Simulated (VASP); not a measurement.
# GaAs: time-dependent DFT spectra

Aim: the absorption of GaAs from time-dependent DFT with and without exact exchange. The cell is of the zinc-blende type, one of the forms listed for this formula. The start is a cell from a database of measured crystal structures.

Program: VASP 6.6.1. Level of theory: LDA; plane waves and PAW (As, Ga_d), in the first sound run; inputs show where later runs differ. Results are calculated unless marked as measured.

## Step 1: Set-up

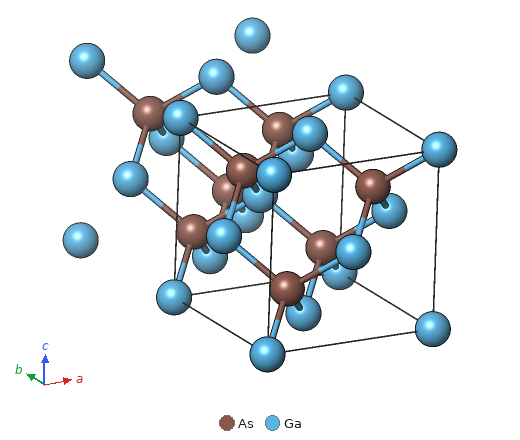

The cell as given, slightly off an axis (arsenic brown, gallium blue). 1×2×1 cells are drawn. This picture shows the conventional cell, with its axes. Bonds to atoms that aren't drawn are left out. Some periodic images of atoms are drawn too.

Structure file:

```xyz
2
Lattice="0.0000 2.8268 2.8268 2.8268 0.0000 2.8268 2.8268 2.8268 0.0000" Properties=species:S:1:pos:R:3 pbc="T T T"
As    4.2403    4.2403    4.2403
Ga    0.0000    0.0000    0.0000
```

## Step 2: Ground state at LDA

Many-body steps start from the orbitals of a self-consistent run, here LDA. A small SIGMA keeps every occupation at zero or full.

Contents of INCAR:

```
SYSTEM = GaAs
PREC = Accurate
ENCUT = 300
EDIFF = 1E-08
NELM = 100
ISMEAR = 0
SIGMA = 0.01
LREAL = .FALSE.
ALGO = Normal
GGA = CA
NBANDS = 15
LORBIT = 11
LWAVE = .TRUE.
LCHARG = .FALSE.
KPAR = 8
```

Contents of POSCAR:

```
GaAs
1.0
    0.0000000000      2.8268500000      2.8268500000
    2.8268500000      0.0000000000      2.8268500000
    2.8268500000      2.8268500000      0.0000000000
As Ga
1 1
Direct
    0.7500000000      0.7500000000      0.7500000000
    0.0000000000      0.0000000000      0.0000000000
```

Contents of KPOINTS:

```
Automatic mesh
0
Gamma
6 6 6
0 0 0
```

PAW data sets: As and Ga_d (PBE family, release 64).

The run is started by

```console
mpirun -np 8 vasp_std
```

The program printed:

```text
[banner, memory and clock lines left out]
running    8 mpi-ranks, on    1 nodes
 distrk:  each k-point on    1 cores,    8 groups
 distr:  one band on    1 cores,    1 groups

 POSCAR found type information on POSCAR AsGa
 POSCAR found :  2 types and       2 ions
|                                                                             |
|           W    W    AA    RRRRR   N    N  II  N    N   GGGG   !!!           |
|           W    W   A  A   R    R  NN   N  II  NN   N  G    G  !!!           |
|           W    W  A    A  R    R  N N  N  II  N N  N  G       !!!           |
|           W WW W  AAAAAA  RRRRR   N  N N  II  N  N N  G  GGG   !            |
|           WW  WW  A    A  R   R   N   NN  II  N   NN  G    G                |
|           W    W  A    A  R    R  N    N  II  N    N   GGGG   !!!           |
|                                                                             |
|     For optimal performance we recommend to set                             |
|       NCORE = 2 up to number-of-cores-per-socket                            |
|     NCORE specifies how many cores store one orbital (NPAR=cpu/NCORE).      |
|     This setting can greatly improve the performance of VASP for DFT.       |
|     The default, NCORE=1 might be grossly inefficient on modern             |
|     multi-core architectures or massively parallel machines. Do your        |
|     Unfortunately you need to use the default for GW and RPA                |
|     calculations (for HF NCORE is supported but not extensively tested      |
|     yet).                                                                   |
|                                                                             |

|                                                                             |
|               ----> ADVICE to this user running VASP <----                  |
|                                                                             |
|     You enforced a specific xc type in the INCAR file but a different       |
|     [... a line on the potential file left out ...]
|     I HOPE YOU KNOW WHAT YOU ARE DOING!                                     |
|                                                                             |

 LDA part: xc-table for (Slater(with rela. corr.)+CA(PZ))
 , standard interpolation
 POSCAR, INCAR and KPOINTS ok, starting setup
 FFT: planning ... GRIDC
 FFT: planning ... GRID_SOFT
 FFT: planning ... GRID
 WAVECAR not read
 entering main loop
       N       E                     dE             d eps       ncg     rms          rms(c)
DAV:   1     0.672423182600E+02    0.67242E+02   -0.69001E+03   480   0.126E+03
DAV:   2    -0.474070591434E+01   -0.71983E+02   -0.69017E+02   543   0.244E+02
DAV:   3    -0.983808397365E+01   -0.50974E+01   -0.50855E+01   564   0.586E+01
DAV:   4    -0.991080796518E+01   -0.72724E-01   -0.72718E-01   585   0.809E+00
DAV:   5    -0.991185275026E+01   -0.10448E-02   -0.10448E-02   592   0.811E-01    0.297E+00
DAV:   6    -0.970136990395E+01    0.21048E+00   -0.29126E-01   734   0.106E+01    0.171E+00
DAV:   7    -0.965945065100E+01    0.41919E-01   -0.67299E-02   694   0.214E+00    0.545E-01
DAV:   8    -0.965563421204E+01    0.38164E-02   -0.10573E-02   578   0.115E+00    0.106E-01
DAV:   9    -0.965561539754E+01    0.18814E-04   -0.72419E-04   614   0.346E-01    0.382E-02
DAV:  10    -0.965562456131E+01   -0.91638E-05   -0.43841E-05   710   0.660E-02    0.200E-02
DAV:  11    -0.965563045353E+01   -0.58922E-05   -0.68255E-06   544   0.391E-02    0.275E-03
DAV:  12    -0.965563035107E+01    0.10247E-06   -0.49463E-07   680   0.987E-03    0.185E-03
DAV:  13    -0.965563035514E+01   -0.40786E-08   -0.65359E-08   606   0.224E-03
   1 F= -.96556304E+01 E0= -.96556304E+01  d E =-.707953E-17
 writing wavefunctions
```

The job ended after 1.6 s (8 MPI ranks of Intel Xeon 6975P-C (Granite Rapids), shared host; peak memory 0.95 GiB; 6.5 s of CPU time).

The logs omit lines about the potential files and the build; timing stands in the text.

Parts of OUTCAR (step 2):

```text
ion  position               nearest neighbor table
   1  0.750  0.750  0.750-   2 2.45   2 2.45   2 2.45   2 2.45
   2  0.000  0.000  0.000-   1 2.45   1 2.45   1 2.45   1 2.45

  LATTYP: Found a face centered cubic cell.
 ALAT       =     5.6537000000

 Subroutine GETGRP returns: Found 24 space group operations
 (whereof 24 operations were pure point group operations)

The static configuration has the point symmetry T_d .

 Found     16 irreducible k-points:

   k-points           NKPTS =     16   k-points in BZ     NKDIM =     16   number of bands    NBANDS=     15

   dimension x,y,z NGX =    24 NGY =   24 NGZ =   24
   dimension x,y,z NGXF=    48 NGYF=   48 NGZF=   48

   ENCUT  =  300.0 eV  22.05 Ry    4.70 a.u.   5.65  5.65  5.65*2*pi/ulx,y,z

   NELECT =      18.0000    total number of electrons

 k-points in reciprocal lattice and weights: Automatic mesh
   0.00000000  0.00000000  0.00000000       0.005
   0.16666667  0.00000000  0.00000000       0.037
   0.33333333  0.00000000  0.00000000       0.037
   0.50000000  0.00000000  0.00000000       0.019
   0.16666667  0.16666667  0.00000000       0.028
   0.33333333  0.16666667  0.00000000       0.111
   0.50000000  0.16666667  0.00000000       0.111
  -0.33333333  0.16666667  0.00000000       0.111
  -0.16666667  0.16666667  0.00000000       0.056
[...]
-0.33333333  0.33333333  0.16666667       0.111
  -0.33333333  0.50000000  0.16666667       0.056

 average (electrostatic) potential at core
       1 -50.1279       2 -66.0480

 E-fermi :   3.7076

 k-point     1 :       0.0000    0.0000    0.0000
  band No.  band energies     occupation
    ...
      5     -11.0949      2.00000
      6      -9.1208      2.00000
      7       3.6528      2.00000
      8       3.6528      2.00000
      9       3.6528      2.00000
     10       3.9873      0.00000
     11       7.3117      0.00000
     12       7.3117      0.00000
     13       7.3117      0.00000
     14      10.9845      0.00000
    ...

 k-point     2 :       0.1667    0.0000    0.0000
  band No.  band energies     occupation
    ...
      5     -11.0951      2.00000
      6      -8.7990      2.00000
      7       0.8772      2.00000
      8       3.2664      2.00000
      9       3.2664      2.00000
     10       5.1549      0.00000
     11       7.8621      0.00000
     12       7.8621      0.00000
     13       8.2239      0.00000
     14      12.3730      0.00000
    ...

 k-point     3 :       0.3333    0.0000    0.0000
  band No.  band energies     occupation
    ...
      5     -11.0933      2.00000
      6      -7.9671      2.00000
      7      -1.7923      2.00000
      8       2.7155      2.00000
      9       2.7155      2.00000
     10       4.7282      0.00000
     11       8.2827      0.00000
     12       8.2827      0.00000
     13      10.7476      0.00000
     14      12.2050      0.00000
    ...

  Total       -0.4589564     -0.4589564     -0.4589564      0.0000000      0.0000000      0.0000000
  in kB      -16.2758533    -16.2758533    -16.2758533      0.0000000      0.0000000      0.0000000
  external PRESSURE =     -16.2758533 kB  Pullay stress =       0.0000000 kB

  energy-cutoff  :      300.00
  volume of cell :       45.18
      direct lattice vectors                 reciprocal lattice vectors
     0.000000000  2.826850000  2.826850000    -0.176875321  0.176875321  0.176875321
     2.826850000  0.000000000  2.826850000     0.176875321 -0.176875321  0.176875321
     2.826850000  2.826850000  0.000000000     0.176875321  0.176875321 -0.176875321

 POSITION                                       TOTAL-FORCE (eV/Angst)
 -----------------------------------------------------------------------------------
      4.24027      4.24027      4.24027        -0.000000     -0.000000     -0.000000
      0.00000      0.00000      0.00000         0.000000      0.000000      0.000000
 -----------------------------------------------------------------------------------
    total drift:                               -0.000003     -0.000003     -0.000003

  FREE ENERGIE OF THE ION-ELECTRON SYSTEM (eV)
  ---------------------------------------------------
  free  energy   TOTEN  =        -9.6556303551 eV

  energy  without entropy=       -9.6556303551  energy(sigma->0) =       -9.65563036

 total charge
# of ion       s       p       d       tot
------------------------------------------
    1        1.217   1.595   0.031   2.843
    2        0.885   0.802   9.993  11.681
--------------------------------------------------
tot          2.102   2.397  10.024  14.524

[... 3 further parts left out ...]
```

The gap is read on the k-mesh alone, so it is an upper bound where the band edges lie off the mesh. The PAW data sets were made with PBE, though LDA sets exist; this is a small mismatch.

This step gave:

```
free energy (TOTEN)            : -9.656 eV
Fermi energy                   : 3.708 eV
pressure                       : -1.628 GPa
gap on the k-mesh              : 0.3345 eV
least direct gap on the k-mesh : 0.3345 eV
```

## Step 3: Empty bands, functional LDA

ALGO = Exact diagonalises the converged Hamiltonian in one step, and LOPTICS writes the k-derivatives of the orbitals (WAVEDER), which give the transition dipoles.

Contents of INCAR:

```
SYSTEM = GaAs
PREC = Accurate
ENCUT = 300
ISMEAR = 0
SIGMA = 0.01
LREAL = .FALSE.
GGA = CA
NBANDS = 32
ALGO = Exact
NELM = 1
LWAVE = .TRUE.
LCHARG = .FALSE.
LOPTICS = .TRUE.
NEDOS = 1000
CSHIFT = 0.1
```

POSCAR is that of step 2.

KPOINTS is that of step 2.

The run is started by

```console
mpirun -np 8 vasp_std
```

The program printed:

```text
[banner, memory and clock lines left out]
running    8 mpi-ranks, on    1 nodes
 distrk:  each k-point on    8 cores,    1 groups
 distr:  one band on    1 cores,    8 groups

 POSCAR found type information on POSCAR AsGa
 POSCAR found :  2 types and       2 ions
 [... a notice as in an earlier step ...]

 [... a notice as in an earlier step ...]

 LDA part: xc-table for (Slater(with rela. corr.)+CA(PZ))
 , standard interpolation
 found WAVECAR, reading the header
  number of bands has changed, file:    15 present:    32
  trying to continue reading WAVECAR, but it might fail
 POSCAR, INCAR and KPOINTS ok, starting setup
 FFT: planning ... GRIDC
 FFT: planning ... GRID_SOFT
 FFT: planning ... GRID
 reading WAVECAR
 random initialization beyond band           15
 the WAVECAR file was read successfully
 initial charge from wavefunction
 entering main loop
       N       E                     dE             d eps       ncg     rms          rms(c)
DIA:   1    -0.965563035429E+01   -0.96556E+01    0.00000E+00     0   0.000E+00
   1 F= -.96556304E+01 E0= -.96556304E+01  d E =-.508465E-31
 writing wavefunctions
 optical routines
 imaginary and real dielectric function
 recalculating local potential from charge density
 direction            1
 direction            2
 direction            3
```

Run time: 2.6 s. Hardware: 8 MPI ranks; peak memory 0.91 GiB.

Parts of OUTCAR (step 3):

```text
The static configuration has the point symmetry T_d .

 Found     16 irreducible k-points:

   k-points           NKPTS =     16   k-points in BZ     NKDIM =     16   number of bands    NBANDS=     32

   NELECT =      18.0000    total number of electrons

 E-fermi :   3.7319

 k-point     1 :       0.0000    0.0000    0.0000
  band No.  band energies     occupation
    ...
      5     -11.0949      2.00000
      6      -9.1208      2.00000
      7       3.6528      2.00000
      8       3.6528      2.00000
      9       3.6528      2.00000
     10       3.9873      0.00000
     11       7.3117      0.00000
     12       7.3117      0.00000
     13       7.3117      0.00000
     14      10.9846      0.00000
    ...

 k-point     2 :       0.1667    0.0000    0.0000
  band No.  band energies     occupation
    ...
      5     -11.0951      2.00000
      6      -8.7990      2.00000
      7       0.8772      2.00000
      8       3.2664      2.00000
      9       3.2664      2.00000
     10       5.1549      0.00000
     11       7.8620      0.00000
     12       7.8621      0.00000
     13       8.2239      0.00000
     14      12.3730      0.00000
    ...

  Total       -0.4588018     -0.4588018     -0.4588018      0.0000000      0.0000000     -0.0000000
  in kB      -16.2703687    -16.2703687    -16.2703687      0.0000000      0.0000000     -0.0000000
  external PRESSURE =     -16.2703687 kB  Pullay stress =       0.0000000 kB

 POSITION                                       TOTAL-FORCE (eV/Angst)
 -----------------------------------------------------------------------------------
      4.24027      4.24027      4.24027         0.000000     -0.000000     -0.000000
      0.00000      0.00000      0.00000        -0.000000      0.000000      0.000000
 -----------------------------------------------------------------------------------
    total drift:                               -0.000003     -0.000003     -0.000003

  FREE ENERGIE OF THE ION-ELECTRON SYSTEM (eV)
  ---------------------------------------------------
  free  energy   TOTEN  =        -9.6556303543 eV

  energy  without entropy=       -9.6556303543  energy(sigma->0) =       -9.65563035

 plasma frequency squared (from intraband transitions) (eV^2)
  --------------------------------------------------------------------------------------
       0.000       0.000      -0.000
      -0.000       0.000       0.000
      -0.000       0.000       0.000

[... 10 parts as in an earlier step ...]

[... 2 further parts left out ...]
```

WAVECAR now holds 32 bands for 18 electrons. Its independent-particle dielectric tensor has xx, yy, zz = 133.7, 133.7, 133.7 on this mesh, which isn't tested for convergence in mesh or bands and lacks local fields. A value this large is set by the few k points at the smallest gap, and it enters the screening of any GW step.

(Continued in part 2 of 3.)

[Lines on the potential files, build, host, timing and source positions are cut from VASP's logs without a mark.]

[Logs are printed without paths, hosts, clocks, repeated set-up lines and the standing remarks that a program may print on its own settings, such as how far it seeks lower states.]

[Hosts, paths, dates, database ids (printed as entryN), source tags and the programs' standing remarks are cut or masked in the printed files.]

[Pressures printed for these runs are not shown converged in the cutoff: they can be off by several GPa and have the wrong sign.]

[In band tables of VASP the shares of atoms and orbitals are scaled to a sum of 1 inside the atoms' spheres.]
